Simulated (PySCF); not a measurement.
# NMR shielding calculation of CH₇B₂O₂P

The run: NMR shielding calculation of CH₇B₂O₂P, SMILES BOB(P)OC. Method and program: GIAO PBE0/pcSseg-1 NMR shielding, non-relativistic, gas phase (PySCF 2.14.0).

The geometry comes from this level: GFN2-xTB. Figures and captions count atoms from 1; the log counts them from 0 in places.

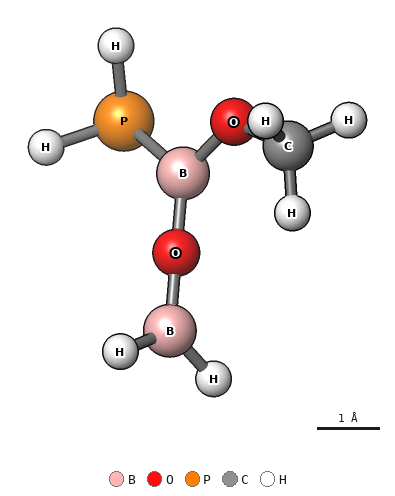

*The input geometry (ball-and-stick view, seen at a tilt).*

Bond lengths as drawn: B–H 1.18 Å, B–O 1.30 to 1.35 Å, B–P 1.94 Å, C–H 1.09 Å, C–O 1.41 Å and H–P 1.38 Å.

### The input
```
{"job": {"kind": "nmr", "xc": "PBE0", "basis": "pcSseg-1"}, "charge": 0, "multiplicity": 1}
B     -1.406877    -1.743672    -0.335595
O     -0.879914    -0.558484    -0.194838
B     -0.307516     0.615117    -0.020300
P     -1.340521     2.243843     0.143444
O      1.028508     0.818620    -0.013194
C      1.995750    -0.193382    -0.207228
H     -1.627248    -2.394061     0.624754
H     -1.649777    -2.143997    -1.418668
H     -2.138610     1.811421     1.188970
H     -0.442587     2.877815     0.979409
H      2.512922    -0.373687     0.738062
H      1.539346    -1.123300    -0.554008
H      2.712136     0.164253    -0.948536
```

The first line tells a small driver script what to run in PySCF; the rest is the geometry in Å.

Hardware: 1 CPU thread, shared host.

Run as:
```bash
OMP_NUM_THREADS=1 python <driver script> task.json out
```

### The program's output
```
coarse grid: 11400 points
cycle   1  E = -583.3146590237  dE =  7.133e-01  |g| = 7.506e-01  |ddm| = 3.015e+00
cycle   2  E = -583.1832164030  dE =  1.314e-01  |g| = 1.137e+00  |ddm| = 1.296e+00
cycle   3  E = -583.4134623098  dE = -2.302e-01  |g| = 6.670e-02  |ddm| = 8.691e-01
cycle   4  E = -583.4143763067  dE = -9.140e-04  |g| = 2.346e-02  |ddm| = 8.131e-02
cycle   5  E = -583.4145102474  dE = -1.339e-04  |g| = 5.873e-03  |ddm| = 2.977e-02
cycle   6  E = -583.4145177235  dE = -7.476e-06  |g| = 1.732e-03  |ddm| = 6.663e-03
final grid: 105576 points
cycle   7  E = -583.4705798271  dE = -3.606e-05  |g| = 1.144e-02  |ddm| = 2.348e-02
cycle   8  E = -583.4705585898  dE =  2.124e-05  |g| = 1.619e-02  |ddm| = 1.486e-02
cycle   9  E = -583.4706036425  dE = -4.505e-05  |g| = 1.253e-03  |ddm| = 9.138e-03
cycle  10  E = -583.4706040178  dE = -3.754e-07  |g| = 2.097e-04  |ddm| = 1.339e-03
cycle  11  E = -583.4706040246  dE = -6.795e-09  |g| = 1.033e-04  |ddm| = 1.754e-04
cycle  12  E = -583.4706040263  dE = -1.678e-09  |g| = 3.867e-05  |ddm| = 8.777e-05
cycle  13  E = -583.4706040266  dE = -2.840e-10  |g| = 6.683e-06  |ddm| = 2.989e-05
```

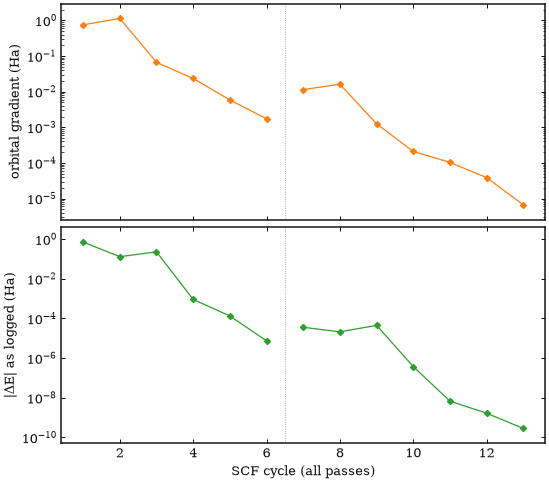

*Convergence of the self-consistent field: orbital gradient and size of the energy change against the SCF cycle. The dotted line marks the change from a coarse to the final integration grid.*

The first 6 cycles use a coarse grid, the final grid takes over at cycle 7, and the field converges after 13 cycles in all.

```
converged SCF energy = -583.4706040266

GIAO shielding tensors (ppm)
atom      isotropic    diamagn.    paramagn.     s11        s22        s33       span
  0 B       58.042     196.170    -138.129      6.589     57.427    110.108    103.518
  1 O       60.999     391.484    -330.485    -67.068     53.069    196.995    264.063
  2 B       72.186     199.990    -127.805     47.336     76.682     92.539     45.204
  3 P      586.164     967.292    -381.128    503.093    614.452    640.946    137.853
  4 O      220.014     395.167    -175.152    115.042    212.338    332.662    217.620
  5 C      134.469     245.520    -111.050    101.572    118.265    183.571     82.000
  6 H       26.341      30.780      -4.439     25.654     26.131     27.239      1.585
  7 H       26.338      30.357      -4.020     25.688     26.124     27.201      1.513
  8 H       30.326      30.381      -0.055     25.615     27.753     37.610     11.994
  9 H       30.207      30.773      -0.566     24.824     28.285     37.510     12.686
 10 H       27.937      29.072      -1.135     23.693     25.724     34.395     10.702
 11 H       27.671      30.817      -3.146     23.263     27.120     32.629      9.366
 12 H       27.874      28.356      -0.482     23.607     25.851     34.163     10.556
```

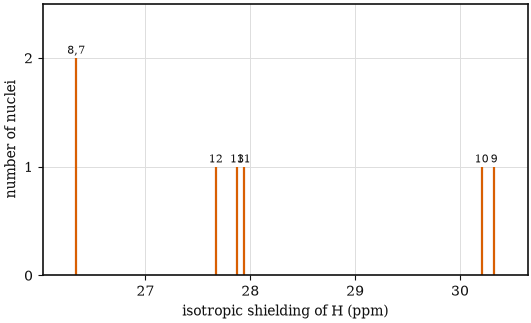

*Isotropic shieldings of the hydrogen nuclei in this fixed geometry, labelled by atom number; shielding grows to the right, so chemical shift grows to the left.*

The least shielded is H8 (26.3 ppm), the most shielded H9 (30.3 ppm).

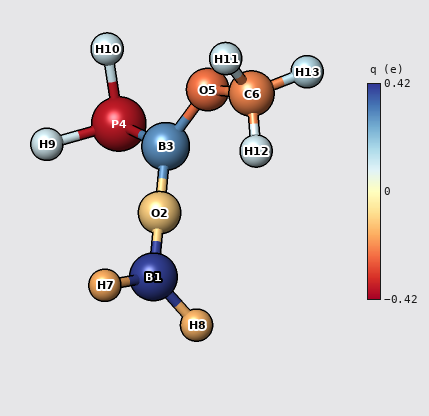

*ESP-fitted charges, as the colour of each atom (ball-and-stick view, seen at a tilt; atoms are numbered from 1 in the order of the input).*

By element: B +0.29 to +0.40, O −0.24 to −0.11, P −0.37, C −0.21 and H −0.17 to +0.14 e.

### Summary

```tsv
quantity	value
outcome	converged
total energy	−583.470604 hartree
HOMO	−7.20 eV
LUMO	−0.80 eV
dipole moment	2.50 D
isotropic shielding, B	58.0 to 72.2 ppm
isotropic shielding, O	61.0 to 220.0 ppm
isotropic shielding, P	586.2 ppm
isotropic shielding, C	134.5 ppm
isotropic shielding, H	26.3 to 30.3 ppm
wall time	14 s
peak memory	0.7 GiB
```

Hardware: one thread of Arm Neoverse V1. The machine was shared with other jobs.
